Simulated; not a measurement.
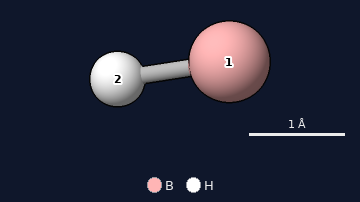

*The starting structure (ball-and-stick view, seen at a tilt; atoms are numbered from 1 in the order of the input).*

Molecular dynamics of BH (part 1 of 2)

The run: molecular dynamics of BH (borane(1)). Method and program: HF/3-21G, RHF.

Figures and captions count atoms from 1; the log counts them from 0 in places.

### What the program printed
```
Functional definition: HF
  name "HF"
  exchange = exact_x
  correlation = 0
160 factors; integrals over basis functions are off by at most 6.2e-4 eV
mean field evaluation 1: about -679.4163 eV, gradient 6.4e0 eV
mean field evaluation 2: about -679.4146 eV, gradient 6.4e0 eV
mean field evaluation 4: about -679.6528 eV, gradient 3.2e-1 eV
mean field evaluation 8: about -679.6533 eV, gradient 1.9e-5 eV
mean field -679.65331008 eV, -24.9767984597 hartree, gradient 2.7e-5 eV, S^2 0.000000; 0 other end points of the search recorded, 0 dependent functions left out
the calculation of the forces begins
reference -679.65331008 eV, -24.9767984597 hartree; 3, 3 occupied and 8, 8 virtual orbitals, 160 factors
md step     0: t =     0.00 fs  T =   150.0 K  F+E_penalty+E_count = -679.65331008 eV  E_kin = 0.038778 eV  (22 SCF iters)
these checks for a lower state are left out or cut short: starts, cluster_reference, orbital_swaps, neighbouring_geometries, increment
160 factors; integrals over basis functions are off by at most 6.2e-4 eV
mean field evaluation 16: about -679.6534 eV, gradient 8.5e-5 eV
mean field -679.65335508 eV, -24.9768001137 hartree, gradient 8.5e-5 eV, S^2 0.000000; 0 other end points of the search recorded, 0 dependent functions left out
the calculation of the forces begins
reference -679.65335508 eV, -24.9768001137 hartree; 3, 3 occupied and 8, 8 virtual orbitals, 160 factors
md step     1: t =     0.25 fs  T =   132.9 K  F+E_penalty+E_count = -679.65335508 eV  E_kin = 0.034367 eV  (18 SCF iters)
[... from here on the SCF iterations and repeated set-up lines of each step are left out, up to the last step ...]
md step     2: t =     0.50 fs  T =   129.7 K  F+E_penalty+E_count = -679.65248689 eV  E_kin = 0.033517 eV  (18 SCF iters)
md step     3: t =     0.75 fs  T =   137.3 K  F+E_penalty+E_count = -679.65070620 eV  E_kin = 0.035484 eV  (18 SCF iters)
md step     4: t =     1.00 fs  T =   138.6 K  F+E_penalty+E_count = -679.64799873 eV  E_kin = 0.035824 eV  (18 SCF iters)
md step     5: t =     1.25 fs  T =   123.0 K  F+E_penalty+E_count = -679.64449115 eV  E_kin = 0.031807 eV  (18 SCF iters)
md step     6: t =     1.50 fs  T =    98.8 K  F+E_penalty+E_count = -679.64047656 eV  E_kin = 0.025551 eV  (18 SCF iters)
md step     7: t =     1.75 fs  T =    77.1 K  F+E_penalty+E_count = -679.63634762 eV  E_kin = 0.019922 eV  (18 SCF iters)
md step     8: t =     2.00 fs  T =    64.5 K  F+E_penalty+E_count = -679.63244619 eV  E_kin = 0.016665 eV  (18 SCF iters)
md step     9: t =     2.25 fs  T =    49.4 K  F+E_penalty+E_count = -679.62890459 eV  E_kin = 0.012759 eV  (18 SCF iters)
md step    10: t =     2.50 fs  T =    27.1 K  F+E_penalty+E_count = -679.62599741 eV  E_kin = 0.007001 eV  (18 SCF iters)
md step    11: t =     2.75 fs  T =    20.5 K  F+E_penalty+E_count = -679.62387457 eV  E_kin = 0.005312 eV  (18 SCF iters)
md step    12: t =     3.00 fs  T =    18.3 K  F+E_penalty+E_count = -679.62248991 eV  E_kin = 0.004722 eV  (13 SCF iters)
md step    13: t =     3.25 fs  T =    16.2 K  F+E_penalty+E_count = -679.62216553 eV  E_kin = 0.004191 eV  (12 SCF iters)
md step    14: t =     3.50 fs  T =    17.9 K  F+E_penalty+E_count = -679.62303393 eV  E_kin = 0.004620 eV  (12 SCF iters)
md step    15: t =     3.75 fs  T =    31.4 K  F+E_penalty+E_count = -679.62478729 eV  E_kin = 0.008126 eV  (13 SCF iters)
md step    16: t =     4.00 fs  T =    35.2 K  F+E_penalty+E_count = -679.62709287 eV  E_kin = 0.009112 eV  (14 SCF iters)
md step    17: t =     4.25 fs  T =    38.9 K  F+E_penalty+E_count = -679.62955884 eV  E_kin = 0.010059 eV  (15 SCF iters)
md step    18: t =     4.50 fs  T =    57.9 K  F+E_penalty+E_count = -679.63247948 eV  E_kin = 0.014956 eV  (18 SCF iters)
md step    19: t =     4.75 fs  T =    54.7 K  F+E_penalty+E_count = -679.63573365 eV  E_kin = 0.014140 eV  (18 SCF iters)
md step    20: t =     5.00 fs  T =    73.9 K  F+E_penalty+E_count = -679.63895027 eV  E_kin = 0.019100 eV  (18 SCF iters)
md step    21: t =     5.25 fs  T =    76.0 K  F+E_penalty+E_count = -679.64210033 eV  E_kin = 0.019648 eV  (18 SCF iters)
md step    22: t =     5.50 fs  T =    91.4 K  F+E_penalty+E_count = -679.64490299 eV  E_kin = 0.023623 eV  (18 SCF iters)
md step    23: t =     5.75 fs  T =   105.3 K  F+E_penalty+E_count = -679.64740329 eV  E_kin = 0.027223 eV  (18 SCF iters)
md step    24: t =     6.00 fs  T =   117.0 K  F+E_penalty+E_count = -679.64958747 eV  E_kin = 0.030255 eV  (18 SCF iters)
md step    25: t =     6.25 fs  T =   117.8 K  F+E_penalty+E_count = -679.65133479 eV  E_kin = 0.030446 eV  (23 SCF iters)
md step    26: t =     6.50 fs  T =   120.9 K  F+E_penalty+E_count = -679.65257160 eV  E_kin = 0.031247 eV  (19 SCF iters)
md step    27: t =     6.75 fs  T =   100.8 K  F+E_penalty+E_count = -679.65325347 eV  E_kin = 0.026056 eV  (18 SCF iters)
md step    28: t =     7.00 fs  T =   104.3 K  F+E_penalty+E_count = -679.65345231 eV  E_kin = 0.026966 eV  (18 SCF iters)
md step    29: t =     7.25 fs  T =   104.9 K  F+E_penalty+E_count = -679.65322799 eV  E_kin = 0.027125 eV  (18 SCF iters)
md step    30: t =     7.50 fs  T =    97.8 K  F+E_penalty+E_count = -679.65266089 eV  E_kin = 0.025280 eV  (17 SCF iters)
md step    31: t =     7.75 fs  T =    86.2 K  F+E_penalty+E_count = -679.65186385 eV  E_kin = 0.022281 eV  (18 SCF iters)
md step    32: t =     8.00 fs  T =    78.0 K  F+E_penalty+E_count = -679.65090899 eV  E_kin = 0.020173 eV  (18 SCF iters)
md step    33: t =     8.25 fs  T =    69.2 K  F+E_penalty+E_count = -679.64991505 eV  E_kin = 0.017886 eV  (18 SCF iters)
md step    34: t =     8.50 fs  T =    62.0 K  F+E_penalty+E_count = -679.64888449 eV  E_kin = 0.016041 eV  (15 SCF iters)
md step    35: t =     8.75 fs  T =    60.6 K  F+E_penalty+E_count = -679.64775835 eV  E_kin = 0.015662 eV  (14 SCF iters)
md step    36: t =     9.00 fs  T =    64.7 K  F+E_penalty+E_count = -679.64654271 eV  E_kin = 0.016723 eV  (14 SCF iters)
md step    37: t =     9.25 fs  T =    70.7 K  F+E_penalty+E_count = -679.64520236 eV  E_kin = 0.018290 eV  (14 SCF iters)
md step    38: t =     9.50 fs  T =    64.5 K  F+E_penalty+E_count = -679.64384088 eV  E_kin = 0.016664 eV  (15 SCF iters)
md step    39: t =     9.75 fs  T =    57.2 K  F+E_penalty+E_count = -679.64261974 eV  E_kin = 0.014793 eV  (15 SCF iters)
md step    40: t =    10.00 fs  T =    46.4 K  F+E_penalty+E_count = -679.64155850 eV  E_kin = 0.011999 eV  (15 SCF iters)
md step    41: t =    10.25 fs  T =    36.5 K  F+E_penalty+E_count = -679.64077621 eV  E_kin = 0.009429 eV  (12 SCF iters)
md step    42: t =    10.50 fs  T =    25.2 K  F+E_penalty+E_count = -679.64033395 eV  E_kin = 0.006506 eV  (13 SCF iters)
md step    43: t =    10.75 fs  T =    27.9 K  F+E_penalty+E_count = -679.64020235 eV  E_kin = 0.007210 eV  (12 SCF iters)
md step    44: t =    11.00 fs  T =    19.4 K  F+E_penalty+E_count = -679.64030580 eV  E_kin = 0.005018 eV  (12 SCF iters)
md step    45: t =    11.25 fs  T =    20.0 K  F+E_penalty+E_count = -679.64062944 eV  E_kin = 0.005162 eV  (12 SCF iters)
md step    46: t =    11.50 fs  T =    24.1 K  F+E_penalty+E_count = -679.64131919 eV  E_kin = 0.006233 eV  (13 SCF iters)
md step    47: t =    11.75 fs  T =    30.7 K  F+E_penalty+E_count = -679.64212356 eV  E_kin = 0.007949 eV  (18 SCF iters)
md step    48: t =    12.00 fs  T =    29.5 K  F+E_penalty+E_count = -679.64274521 eV  E_kin = 0.007632 eV  (12 SCF iters)
md step    49: t =    12.25 fs  T =    41.0 K  F+E_penalty+E_count = -679.64341145 eV  E_kin = 0.010597 eV  (12 SCF iters)
these checks for a lower state are left out or cut short: starts, cluster_reference, orbital_swaps, neighbouring_geometries, increment
160 factors; integrals over basis functions are off by at most 6.1e-4 eV
mean field -679.64443503 eV, -24.9764723079 hartree, gradient 8.4e-5 eV, S^2 0.000000; 0 other end points of the search recorded, 0 dependent functions left out
the calculation of the forces begins
reference -679.64443503 eV, -24.9764723079 hartree; 3, 3 occupied and 8, 8 virtual orbitals, 160 factors
160 factors; integrals over basis functions are off by at most 6.1e-4 eV
mean field evaluation 320: about -679.6470 eV, gradient 3.0e-2 eV
mean field -679.64443503 eV, -24.9764723079 hartree, gradient 8.4e-5 eV, S^2 0.000000; 1 other end points of the search recorded, 0 dependent functions left out
the calculation of the forces begins
reference -679.64443503 eV, -24.9764723079 hartree; 3, 3 occupied and 8, 8 virtual orbitals, 160 factors
md step    50: t =    12.50 fs  T =    56.5 K  F+E_penalty+E_count = -679.64443503 eV  E_kin = 0.014615 eV  (23 SCF iters)
```

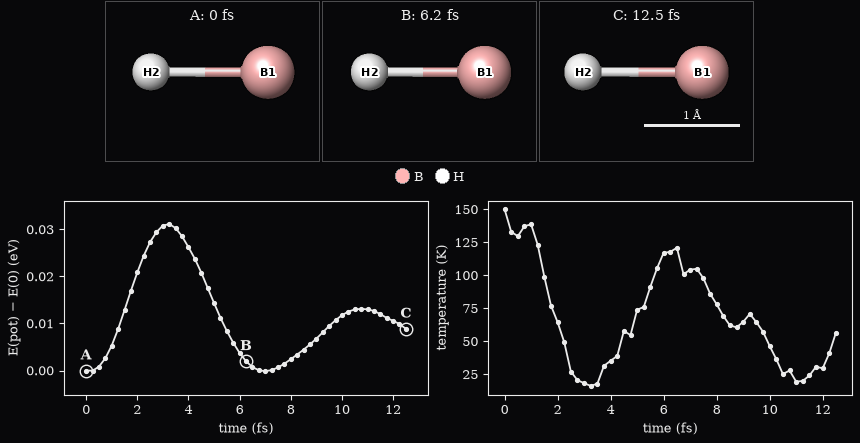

*Frames of the molecular dynamics (ball-and-stick, seen on its broad side) above the curves, on which the letters mark them.*

The trajectory kept here has 51 frames over 12.5 fs. The temperature starts at 150 K, ranges from 16 to 150 K and averages 62 K over the second half. The potential energy ends 0.009 eV above its first value. After an unweighted best fit of the last frame on the first, the root-mean-square displacement is 0.01 Å.

```
Total energy: -679.64443503 eV, -24.9764723079 hartree
Atom 0 at     0.022038     0.014338     0.011215 Å, force     0.007062     0.028890     0.574043 eV/Å
Atom 1 at     0.037507     0.077623     1.268696 Å, force    -0.007062    -0.028890    -0.574043 eV/Å
Dipole moment:     0.003857     0.015780     0.313547 e Å
```

### Trajectory as extended XYZ (Å, eV, eV/Å), 51 frames, from step=0 to step=50
```
2
Properties=species:S:1:pos:R:3:forces:R:3 step=0 time_fs=0.0 energy=-679.65331 temperature=150.0
B     0.0000    0.0000    0.0000    0.0000   0.0000   0.0759
H     0.0000    0.0000    1.2324    0.0000   0.0000  -0.0759
2
Properties=species:S:1:pos:R:3:forces:R:3 step=1 time_fs=0.2 energy=-679.65336 temperature=132.9
B     0.0000   -0.0002    0.0005    0.0000  -0.0001  -0.0636
H    -0.0001    0.0010    1.2261    0.0000   0.0001   0.0636
2
Properties=species:S:1:pos:R:3:forces:R:3 step=2 time_fs=0.5 energy=-679.65249 temperature=129.7
B     0.0000   -0.0004    0.0011    0.0000  -0.0004  -0.2024
H    -0.0001    0.0020    1.2201    0.0000   0.0004   0.2024
2
Properties=species:S:1:pos:R:3:forces:R:3 step=3 time_fs=0.8 energy=-679.65071 temperature=137.3
B     0.0001   -0.0006    0.0018    0.0000  -0.0011  -0.3454
H     0.0001    0.0033    1.2143    0.0000   0.0011   0.3454
2
Properties=species:S:1:pos:R:3:forces:R:3 step=4 time_fs=1.0 energy=-679.64800 temperature=138.6
B     0.0002   -0.0008    0.0023   -0.0001  -0.0025  -0.4926
H     0.0005    0.0053    1.2084    0.0001   0.0025   0.4926
2
Properties=species:S:1:pos:R:3:forces:R:3 step=5 time_fs=1.2 energy=-679.64449 temperature=123.0
B     0.0003   -0.0008    0.0028   -0.0004  -0.0044  -0.6386
H     0.0011    0.0074    1.2026    0.0004   0.0044   0.6386
2
Properties=species:S:1:pos:R:3:forces:R:3 step=6 time_fs=1.5 energy=-679.64048 temperature=98.8
B     0.0005   -0.0008    0.0031   -0.0010  -0.0065  -0.7765
H     0.0020    0.0092    1.1972    0.0010   0.0065   0.7765
2
Properties=species:S:1:pos:R:3:forces:R:3 step=7 time_fs=1.8 energy=-679.63635 temperature=77.1
B     0.0007   -0.0007    0.0034   -0.0020  -0.0085  -0.8997
H     0.0034    0.0106    1.1925    0.0020   0.0085   0.8997
2
Properties=species:S:1:pos:R:3:forces:R:3 step=8 time_fs=2.0 energy=-679.63245 temperature=64.5
B     0.0011   -0.0006    0.0036   -0.0035  -0.0105  -1.0045
H     0.0051    0.0117    1.1886    0.0035   0.0105   1.0045
2
Properties=species:S:1:pos:R:3:forces:R:3 step=9 time_fs=2.2 energy=-679.62891 temperature=49.4
B     0.0015   -0.0006    0.0037   -0.0051  -0.0124  -1.0927
H     0.0070    0.0128    1.1854    0.0051   0.0124   1.0927
2
Properties=species:S:1:pos:R:3:forces:R:3 step=10 time_fs=2.5 energy=-679.62600 temperature=27.1
B     0.0019   -0.0006    0.0039   -0.0064  -0.0142  -1.1611
H     0.0085    0.0139    1.1830    0.0064   0.0142   1.1611
2
Properties=species:S:1:pos:R:3:forces:R:3 step=11 time_fs=2.8 energy=-679.62387 temperature=20.5
B     0.0023   -0.0006    0.0040   -0.0073  -0.0163  -1.2091
H     0.0094    0.0153    1.1813    0.0073   0.0163   1.2091
2
Properties=species:S:1:pos:R:3:forces:R:3 step=12 time_fs=3.0 energy=-679.62249 temperature=18.3
B     0.0027   -0.0007    0.0042   -0.0079  -0.0183  -1.2396
H     0.0102    0.0167    1.1803    0.0079   0.0183   1.2396
2
Properties=species:S:1:pos:R:3:forces:R:3 step=13 time_fs=3.2 energy=-679.62217 temperature=16.2
B     0.0032   -0.0006    0.0043   -0.0083  -0.0199  -1.2466
H     0.0110    0.0181    1.1801    0.0083   0.0199   1.2466
2
Properties=species:S:1:pos:R:3:forces:R:3 step=14 time_fs=3.5 energy=-679.62303 temperature=17.9
B     0.0036   -0.0006    0.0044   -0.0084  -0.0211  -1.2276
H     0.0117    0.0195    1.1809    0.0084   0.0211   1.2276
```

The run behind this (2 atoms in its input) took 1.4 s of wall time on one thread of AMD EPYC 7B13 (Zen 3). Command: `dft run run.yaml --threads 1 --pin off --max-ram 2610MiB --events-out events.jsonl --progress --plain --runs-dir runs`. The host was shared, so the time is rough. The program was a development build.
